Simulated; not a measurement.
## Molecular dynamics, with input and output: TaSiH$_{4}$Cl$_{2}$F$_{3}$ (part 1 of 3)

The run: molecular dynamics of TaSiH$_{4}$Cl$_{2}$F$_{3}$. Method and program: RKS PBE/def2-SVP.

It belongs to a series of runs on one base structure; here: dynamics from the highest image of the converged band. Figures and captions count atoms from 1; the log counts them from 0 in places.

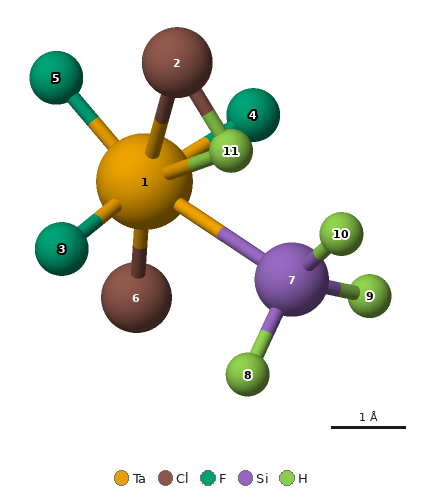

The structure as given in the input (ball-and-stick view, seen at a tilt; atoms are numbered from 1 in the order of the input). Sticks mark near contacts. Bond lengths as drawn: Cl–H 1.43 Å, Cl–Ta 2.29 to 2.73 Å, F–Ta 1.89 Å, H–Si 1.50 to 1.51 Å, H–Ta 2.33 Å and Si–Ta 2.81 Å.

Input file:
```yaml
crystal:
  periodic: [false, false, false]
  atoms:
    - { symbol: Ta, position_ang: [-0.193875, -0.270194, -0.168059] }
    - { symbol: Cl, position_ang: [2.414055, 0.538778, -0.283797] }
    - { symbol: F, position_ang: [0.330515, -1.01754, 1.490634] }
    - { symbol: F, position_ang: [-0.210229, 0.232653, -1.994486] }
    - { symbol: F, position_ang: [-0.271364, 1.500923, 0.479365] }
    - { symbol: Cl, position_ang: [-2.246839, -1.278202, -0.206066] }
    - { symbol: Si, position_ang: [1.146138, -2.519668, -1.198912] }
    - { symbol: H, position_ang: [0.986039, -3.607472, -0.172835] }
    - { symbol: H, position_ang: [0.374226, -2.834269, -2.452319] }
    - { symbol: H, position_ang: [2.608598, -2.473484, -1.583176] }
    - { symbol: H, position_ang: [2.012037, -0.762023, -0.713951] }
basis:
  gaussian: { orbitals: def2-SVP }
hamiltonian:
  xc: pbe
md:
  timestep: 0.5
  n_steps: 200
  ensemble: nve
  temperature: 300.0
  initial_velocities: maxwell_boltzmann
  seed: 5059
```

Hardware: 4 threads of Arm Neoverse V1, 24 GiB of memory available, shared host.

Command:
```bash
dft run input.yaml --threads 4 --pin off --max-ram 5120MiB --backend cpu --events-out ev --progress --plain --runs-dir out
```

Log:
```
Engine: dft, aarch64-unknown-linux-gnu
Functional definition: PBE
  parameter kappa = 0.804
  parameter beta = 0.06672455060314922
  exchange = pbe_x(kappa = kappa, mu = beta*pi^2/3)
  correlation = pbe_c(beta = beta)
1566 factors; their error is unknown
mean field evaluation 1: about -42652.8183 eV, gradient 6.0e1 eV
mean field evaluation 2: about -42544.0127 eV, gradient 2.6e2 eV
mean field evaluation 4: about -42658.9078 eV, gradient 1.4e1 eV
mean field evaluation 8: about -42659.4606 eV, gradient 3.4e-1 eV
mean field evaluation 16: about -42659.3537 eV, gradient 8.9e-4 eV
mean field -42659.35374403 eV, -1567.7023345445 hartree, gradient 4.0e-5 eV, S^2 0.000000; 0 other end points of the search recorded, 0 dependent functions left out
the calculation of the forces begins
reference -42659.35380901 eV, -1567.7023369326 hartree; 46, 46 occupied and 102, 102 virtual orbitals, 1566 factors
md step     0: t =     0.00 fs  T =   300.0 K  F+E_penalty+E_count = -42659.35374403 eV  E_kin = 0.349002 eV  conserved = -42659.00474203 eV  (32 SCF iters)
these checks for a lower state are left out or cut short: starts, cluster_reference, orbital_swaps, neighbouring_geometries, increment
1566 factors; their error is unknown
mean field -42659.35122613 eV, -1567.7022420136 hartree, gradient 7.6e-6 eV, S^2 0.000000; 0 other end points of the search recorded, 0 dependent functions left out
the calculation of the forces begins
reference -42659.35129114 eV, -1567.7022444025 hartree; 46, 46 occupied and 102, 102 virtual orbitals, 1566 factors
md step     1: t =     0.50 fs  T =   297.8 K  F+E_penalty+E_count = -42659.35122613 eV  E_kin = 0.346500 eV  conserved = -42659.00472639 eV  (34 SCF iters)
[... from here on the SCF iterations and repeated set-up lines of each step are left out, up to the last step ...]
md step     2: t =     1.00 fs  T =   291.7 K  F+E_penalty+E_count = -42659.34405297 eV  E_kin = 0.339378 eV  conserved = -42659.00467514 eV  (34 SCF iters)
md step     3: t =     1.50 fs  T =   282.3 K  F+E_penalty+E_count = -42659.33305727 eV  E_kin = 0.328462 eV  conserved = -42659.00459497 eV  (34 SCF iters)
md step     4: t =     2.00 fs  T =   270.8 K  F+E_penalty+E_count = -42659.31951893 eV  E_kin = 0.315020 eV  conserved = -42659.00449881 eV  (34 SCF iters)
md step     5: t =     2.50 fs  T =   258.4 K  F+E_penalty+E_count = -42659.30496519 eV  E_kin = 0.300563 eV  conserved = -42659.00440182 eV  (34 SCF iters)
md step     6: t =     3.00 fs  T =   246.4 K  F+E_penalty+E_count = -42659.29093384 eV  E_kin = 0.286615 eV  conserved = -42659.00431933 eV  (34 SCF iters)
md step     7: t =     3.50 fs  T =   235.9 K  F+E_penalty+E_count = -42659.27873547 eV  E_kin = 0.274472 eV  conserved = -42659.00426334 eV  (34 SCF iters)
md step     8: t =     4.00 fs  T =   227.8 K  F+E_penalty+E_count = -42659.26926100 eV  E_kin = 0.265020 eV  conserved = -42659.00424132 eV  (34 SCF iters)
md step     9: t =     4.50 fs  T =   222.3 K  F+E_penalty+E_count = -42659.26286670 eV  E_kin = 0.258613 eV  conserved = -42659.00425385 eV  (34 SCF iters)
md step    10: t =     5.00 fs  T =   219.3 K  F+E_penalty+E_count = -42659.25936016 eV  E_kin = 0.255064 eV  conserved = -42659.00429590 eV  (35 SCF iters)
md step    11: t =     5.50 fs  T =   218.1 K  F+E_penalty+E_count = -42659.25807846 eV  E_kin = 0.253721 eV  conserved = -42659.00435788 eV  (34 SCF iters)
md step    12: t =     6.00 fs  T =   218.0 K  F+E_penalty+E_count = -42659.25803569 eV  E_kin = 0.253607 eV  conserved = -42659.00442836 eV  (34 SCF iters)
md step    13: t =     6.50 fs  T =   218.0 K  F+E_penalty+E_count = -42659.25810230 eV  E_kin = 0.253606 eV  conserved = -42659.00449651 eV  (34 SCF iters)
md step    14: t =     7.00 fs  T =   217.2 K  F+E_penalty+E_count = -42659.25718131 eV  E_kin = 0.252628 eV  conserved = -42659.00455325 eV  (35 SCF iters)
md step    15: t =     7.50 fs  T =   214.7 K  F+E_penalty+E_count = -42659.25435807 eV  E_kin = 0.249766 eV  conserved = -42659.00459161 eV  (34 SCF iters)
md step    16: t =     8.00 fs  T =   210.1 K  F+E_penalty+E_count = -42659.24901320 eV  E_kin = 0.244406 eV  conserved = -42659.00460673 eV  (34 SCF iters)
md step    17: t =     8.50 fs  T =   203.1 K  F+E_penalty+E_count = -42659.24089820 eV  E_kin = 0.236302 eV  conserved = -42659.00459654 eV  (34 SCF iters)
md step    18: t =     9.00 fs  T =   193.9 K  F+E_penalty+E_count = -42659.23017216 eV  E_kin = 0.225612 eV  conserved = -42659.00456062 eV  (34 SCF iters)
md step    19: t =     9.50 fs  T =   183.0 K  F+E_penalty+E_count = -42659.21740312 eV  E_kin = 0.212901 eV  conserved = -42659.00450166 eV  (33 SCF iters)
md step    20: t =    10.00 fs  T =   171.1 K  F+E_penalty+E_count = -42659.20352366 eV  E_kin = 0.199097 eV  conserved = -42659.00442643 eV  (34 SCF iters)
md step    21: t =    10.50 fs  T =   159.4 K  F+E_penalty+E_count = -42659.18973084 eV  E_kin = 0.185387 eV  conserved = -42659.00434381 eV  (34 SCF iters)
md step    22: t =    11.00 fs  T =   148.8 K  F+E_penalty+E_count = -42659.17733475 eV  E_kin = 0.173069 eV  conserved = -42659.00426601 eV  (34 SCF iters)
md step    23: t =    11.50 fs  T =   140.4 K  F+E_penalty+E_count = -42659.16756103 eV  E_kin = 0.163354 eV  conserved = -42659.00420686 eV  (34 SCF iters)
md step    24: t =    12.00 fs  T =   135.1 K  F+E_penalty+E_count = -42659.16133897 eV  E_kin = 0.157161 eV  conserved = -42659.00417785 eV  (34 SCF iters)
md step    25: t =    12.50 fs  T =   133.2 K  F+E_penalty+E_count = -42659.15912298 eV  E_kin = 0.154938 eV  conserved = -42659.00418535 eV  (34 SCF iters)
md step    26: t =    13.00 fs  T =   134.6 K  F+E_penalty+E_count = -42659.16079355 eV  E_kin = 0.156565 eV  conserved = -42659.00422868 eV  (33 SCF iters)
md step    27: t =    13.50 fs  T =   138.7 K  F+E_penalty+E_count = -42659.16566917 eV  E_kin = 0.161369 eV  conserved = -42659.00430015 eV  (34 SCF iters)
md step    28: t =    14.00 fs  T =   144.6 K  F+E_penalty+E_count = -42659.17263034 eV  E_kin = 0.168245 eV  conserved = -42659.00438551 eV  (34 SCF iters)
md step    29: t =    14.50 fs  T =   151.2 K  F+E_penalty+E_count = -42659.18033246 eV  E_kin = 0.175863 eV  conserved = -42659.00446931 eV  (34 SCF iters)
md step    30: t =    15.00 fs  T =   157.2 K  F+E_penalty+E_count = -42659.18745184 eV  E_kin = 0.182915 eV  conserved = -42659.00453688 eV  (34 SCF iters)
md step    31: t =    15.50 fs  T =   161.9 K  F+E_penalty+E_count = -42659.19291607 eV  E_kin = 0.188339 eV  conserved = -42659.00457701 eV  (34 SCF iters)
md step    32: t =    16.00 fs  T =   164.6 K  F+E_penalty+E_count = -42659.19607678 eV  E_kin = 0.191491 eV  conserved = -42659.00458603 eV  (34 SCF iters)
md step    33: t =    16.50 fs  T =   165.2 K  F+E_penalty+E_count = -42659.19678812 eV  E_kin = 0.192225 eV  conserved = -42659.00456341 eV  (34 SCF iters)
md step    34: t =    17.00 fs  T =   164.1 K  F+E_penalty+E_count = -42659.19540027 eV  E_kin = 0.190883 eV  conserved = -42659.00451701 eV  (34 SCF iters)
md step    35: t =    17.50 fs  T =   161.8 K  F+E_penalty+E_count = -42659.19265248 eV  E_kin = 0.188197 eV  conserved = -42659.00445530 eV  (34 SCF iters)
md step    36: t =    18.00 fs  T =   159.1 K  F+E_penalty+E_count = -42659.18951319 eV  E_kin = 0.185120 eV  conserved = -42659.00439282 eV  (34 SCF iters)
md step    37: t =    18.50 fs  T =   157.0 K  F+E_penalty+E_count = -42659.18697303 eV  E_kin = 0.182631 eV  conserved = -42659.00434166 eV  (34 SCF iters)
md step    38: t =    19.00 fs  T =   156.1 K  F+E_penalty+E_count = -42659.18585376 eV  E_kin = 0.181543 eV  conserved = -42659.00431063 eV  (34 SCF iters)
md step    39: t =    19.50 fs  T =   156.8 K  F+E_penalty+E_count = -42659.18666553 eV  E_kin = 0.182362 eV  conserved = -42659.00430355 eV  (34 SCF iters)
md step    40: t =    20.00 fs  T =   159.2 K  F+E_penalty+E_count = -42659.18954392 eV  E_kin = 0.185225 eV  conserved = -42659.00431846 eV  (34 SCF iters)
md step    41: t =    20.50 fs  T =   163.3 K  F+E_penalty+E_count = -42659.19427572 eV  E_kin = 0.189927 eV  conserved = -42659.00434893 eV  (34 SCF iters)
md step    42: t =    21.00 fs  T =   168.5 K  F+E_penalty+E_count = -42659.20039400 eV  E_kin = 0.196008 eV  conserved = -42659.00438648 eV  (34 SCF iters)
md step    43: t =    21.50 fs  T =   174.4 K  F+E_penalty+E_count = -42659.20730475 eV  E_kin = 0.202881 eV  conserved = -42659.00442389 eV  (34 SCF iters)
md step    44: t =    22.00 fs  T =   180.5 K  F+E_penalty+E_count = -42659.21440078 eV  E_kin = 0.209944 eV  conserved = -42659.00445683 eV  (34 SCF iters)
md step    45: t =    22.50 fs  T =   186.2 K  F+E_penalty+E_count = -42659.22113385 eV  E_kin = 0.216650 eV  conserved = -42659.00448433 eV  (34 SCF iters)
md step    46: t =    23.00 fs  T =   191.3 K  F+E_penalty+E_count = -42659.22703980 eV  E_kin = 0.222532 eV  conserved = -42659.00450795 eV  (34 SCF iters)
md step    47: t =    23.50 fs  T =   195.3 K  F+E_penalty+E_count = -42659.23173228 eV  E_kin = 0.227205 eV  conserved = -42659.00452688 eV  (34 SCF iters)
md step    48: t =    24.00 fs  T =   198.0 K  F+E_penalty+E_count = -42659.23490662 eV  E_kin = 0.230366 eV  conserved = -42659.00454074 eV  (34 SCF iters)
md step    49: t =    24.50 fs  T =   199.3 K  F+E_penalty+E_count = -42659.23636401 eV  E_kin = 0.231819 eV  conserved = -42659.00454550 eV  (34 SCF iters)
md step    50: t =    25.00 fs  T =   199.0 K  F+E_penalty+E_count = -42659.23607258 eV  E_kin = 0.231538 eV  conserved = -42659.00453505 eV  (34 SCF iters)
md step    51: t =    25.50 fs  T =   197.5 K  F+E_penalty+E_count = -42659.23424329 eV  E_kin = 0.229736 eV  conserved = -42659.00450760 eV  (34 SCF iters)
md step    52: t =    26.00 fs  T =   195.0 K  F+E_penalty+E_count = -42659.23137005 eV  E_kin = 0.226907 eV  conserved = -42659.00446318 eV  (34 SCF iters)
md step    53: t =    26.50 fs  T =   192.4 K  F+E_penalty+E_count = -42659.22821328 eV  E_kin = 0.223805 eV  conserved = -42659.00440791 eV  (34 SCF iters)
md step    54: t =    27.00 fs  T =   190.3 K  F+E_penalty+E_count = -42659.22569804 eV  E_kin = 0.221345 eV  conserved = -42659.00435256 eV  (34 SCF iters)
md step    55: t =    27.50 fs  T =   189.5 K  F+E_penalty+E_count = -42659.22474339 eV  E_kin = 0.220434 eV  conserved = -42659.00430989 eV  (34 SCF iters)
md step    56: t =    28.00 fs  T =   190.6 K  F+E_penalty+E_count = -42659.22606448 eV  E_kin = 0.221774 eV  conserved = -42659.00429080 eV  (34 SCF iters)
md step    57: t =    28.50 fs  T =   194.0 K  F+E_penalty+E_count = -42659.23000374 eV  E_kin = 0.225703 eV  conserved = -42659.00430081 eV  (34 SCF iters)
md step    58: t =    29.00 fs  T =   199.5 K  F+E_penalty+E_count = -42659.23644396 eV  E_kin = 0.232105 eV  conserved = -42659.00433912 eV  (34 SCF iters)
md step    59: t =    29.50 fs  T =   206.7 K  F+E_penalty+E_count = -42659.24482622 eV  E_kin = 0.240429 eV  conserved = -42659.00439707 eV  (34 SCF iters)
md step    60: t =    30.00 fs  T =   214.7 K  F+E_penalty+E_count = -42659.25427355 eV  E_kin = 0.249811 eV  conserved = -42659.00446279 eV  (35 SCF iters)
md step    61: t =    30.50 fs  T =   222.9 K  F+E_penalty+E_count = -42659.26377688 eV  E_kin = 0.259254 eV  conserved = -42659.00452320 eV  (35 SCF iters)
md step    62: t =    31.00 fs  T =   230.2 K  F+E_penalty+E_count = -42659.27239767 eV  E_kin = 0.267830 eV  conserved = -42659.00456750 eV  (35 SCF iters)
md step    63: t =    31.50 fs  T =   236.3 K  F+E_penalty+E_count = -42659.27943701 eV  E_kin = 0.274847 eV  conserved = -42659.00459021 eV  (35 SCF iters)
md step    64: t =    32.00 fs  T =   240.6 K  F+E_penalty+E_count = -42659.28453205 eV  E_kin = 0.279943 eV  conserved = -42659.00458926 eV  (35 SCF iters)
md step    65: t =    32.50 fs  T =   243.4 K  F+E_penalty+E_count = -42659.28767576 eV  E_kin = 0.283107 eV  conserved = -42659.00456898 eV  (34 SCF iters)
md step    66: t =    33.00 fs  T =   244.7 K  F+E_penalty+E_count = -42659.28915762 eV  E_kin = 0.284621 eV  conserved = -42659.00453671 eV  (35 SCF iters)
md step    67: t =    33.50 fs  T =   244.9 K  F+E_penalty+E_count = -42659.28945868 eV  E_kin = 0.284959 eV  conserved = -42659.00449991 eV  (35 SCF iters)
md step    68: t =    34.00 fs  T =   244.7 K  F+E_penalty+E_count = -42659.28913801 eV  E_kin = 0.284674 eV  conserved = -42659.00446386 eV  (35 SCF iters)
md step    69: t =    34.50 fs  T =   244.4 K  F+E_penalty+E_count = -42659.28874630 eV  E_kin = 0.284315 eV  conserved = -42659.00443118 eV  (34 SCF iters)
md step    70: t =    35.00 fs  T =   244.5 K  F+E_penalty+E_count = -42659.28878225 eV  E_kin = 0.284381 eV  conserved = -42659.00440160 eV  (34 SCF iters)
md step    71: t =    35.50 fs  T =   245.3 K  F+E_penalty+E_count = -42659.28968552 eV  E_kin = 0.285310 eV  conserved = -42659.00437562 eV  (34 SCF iters)
md step    72: t =    36.00 fs  T =   247.1 K  F+E_penalty+E_count = -42659.29182578 eV  E_kin = 0.287469 eV  conserved = -42659.00435635 eV  (34 SCF iters)
md step    73: t =    36.50 fs  T =   250.2 K  F+E_penalty+E_count = -42659.29545195 eV  E_kin = 0.291100 eV  conserved = -42659.00435148 eV  (34 SCF iters)
md step    74: t =    37.00 fs  T =   254.6 K  F+E_penalty+E_count = -42659.30058449 eV  E_kin = 0.296215 eV  conserved = -42659.00436943 eV  (34 SCF iters)
md step    75: t =    37.50 fs  T =   260.0 K  F+E_penalty+E_count = -42659.30689272 eV  E_kin = 0.302477 eV  conserved = -42659.00441571 eV  (34 SCF iters)
md step    76: t =    38.00 fs  T =   265.7 K  F+E_penalty+E_count = -42659.31362655 eV  E_kin = 0.309139 eV  conserved = -42659.00448780 eV  (34 SCF iters)
md step    77: t =    38.50 fs  T =   270.9 K  F+E_penalty+E_count = -42659.31967080 eV  E_kin = 0.315099 eV  conserved = -42659.00457207 eV  (34 SCF iters)
md step    78: t =    39.00 fs  T =   274.3 K  F+E_penalty+E_count = -42659.32374438 eV  E_kin = 0.319094 eV  conserved = -42659.00465044 eV  (34 SCF iters)
md step    79: t =    39.50 fs  T =   275.1 K  F+E_penalty+E_count = -42659.32468246 eV  E_kin = 0.319978 eV  conserved = -42659.00470433 eV  (33 SCF iters)
md step    80: t =    40.00 fs  T =   272.5 K  F+E_penalty+E_count = -42659.32171993 eV  E_kin = 0.316999 eV  conserved = -42659.00472069 eV  (34 SCF iters)
md step    81: t =    40.50 fs  T =   266.5 K  F+E_penalty+E_count = -42659.31468906 eV  E_kin = 0.309995 eV  conserved = -42659.00469456 eV  (34 SCF iters)
md step    82: t =    41.00 fs  T =   257.4 K  F+E_penalty+E_count = -42659.30408970 eV  E_kin = 0.299460 eV  conserved = -42659.00463014 eV  (34 SCF iters)
md step    83: t =    41.50 fs  T =   246.3 K  F+E_penalty+E_count = -42659.29102600 eV  E_kin = 0.286489 eV  conserved = -42659.00453702 eV  (34 SCF iters)
md step    84: t =    42.00 fs  T =   234.3 K  F+E_penalty+E_count = -42659.27704225 eV  E_kin = 0.272611 eV  conserved = -42659.00443103 eV  (34 SCF iters)
md step    85: t =    42.50 fs  T =   223.1 K  F+E_penalty+E_count = -42659.26387794 eV  E_kin = 0.259549 eV  conserved = -42659.00432926 eV  (34 SCF iters)
md step    86: t =    43.00 fs  T =   214.0 K  F+E_penalty+E_count = -42659.25318450 eV  E_kin = 0.248935 eV  conserved = -42659.00424997 eV  (34 SCF iters)
md step    87: t =    43.50 fs  T =   208.0 K  F+E_penalty+E_count = -42659.24623077 eV  E_kin = 0.242020 eV  conserved = -42659.00421029 eV  (34 SCF iters)
md step    88: t =    44.00 fs  T =   205.8 K  F+E_penalty+E_count = -42659.24364028 eV  E_kin = 0.239419 eV  conserved = -42659.00422143 eV  (33 SCF iters)
```

The PBE/def2-SVP dynamics run behind this (11 atoms in its input) needed 8.8 min of wall time on 4 threads of Arm Neoverse V1. The machine was shared with other jobs. The program was a development build.
